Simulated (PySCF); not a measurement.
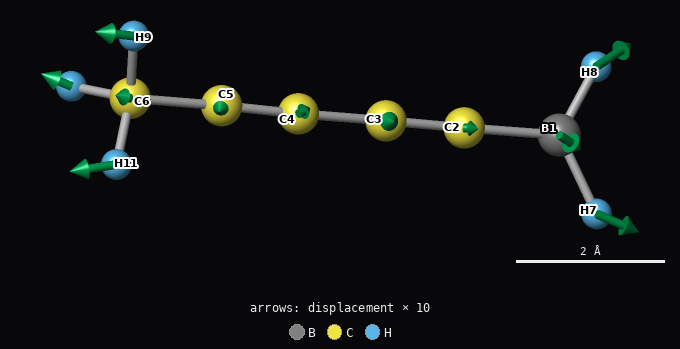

This is a relaxation of C$_{5}$H$_{5}$B. The starting structure is drawn; green arrows show the displacements, magnified 10 times. The two geometries are superimposed by the best rigid fit.

A ball-and-stick model, seen at a tilt.

The start comes from GFN2-xTB. Its atoms were then displaced at random by about 0.01 Å.

The calculation used PBE0-D3(BJ)/def2-SVP geometry optimisation, gas phase (PySCF 2.14.0, density-fitted response routines). 

What happened in the run?

Answer. The atom that moves furthest after the best rigid fit is an H atom (0.083 Å). By element the largest moves are H 0.083 Å, B 0.051 Å, C 0.034 Å. Near-neighbour distances that change, for instance: B–H 1.149 → 1.208 Å, C–C 1.189 → 1.221 Å, B–C 1.467 → 1.498 Å, C–C 1.390 → 1.362 Å. Bond angles that change, for instance: C–C–C 177.0° → 180.0°. After 7 geometry steps the energy has fallen by 18.3 kJ/mol. Cost: 25 s on 1 thread of AMD EPYC 7B13 (shared host).
